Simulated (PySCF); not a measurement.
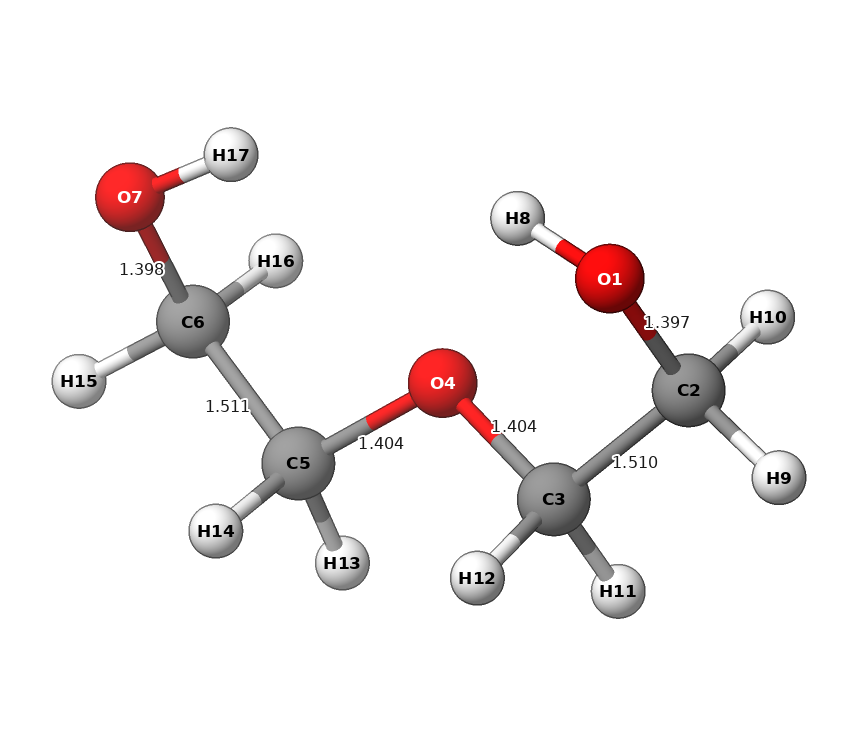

Bond lengths are marked in Å; every bond is drawn as one stick. The geometry was computed by an optimisation with PBE0-D3(BJ)/def2-SVP. No frequency run is at hand to confirm it as a minimum.

**Assign a bond order to each marked bond.**

O1–C2 single; C2–C3 single; C3–O4 single; O4–C5 single; C5–C6 single; C6–O7 single.

**Give the structure as SMILES.**

OCCOCCO

Cost: the PBE0-D3(BJ)/def2-SVP geometry optimisation behind this (17 atoms in its input) needed 44 s of wall time on one thread (processor not recorded).
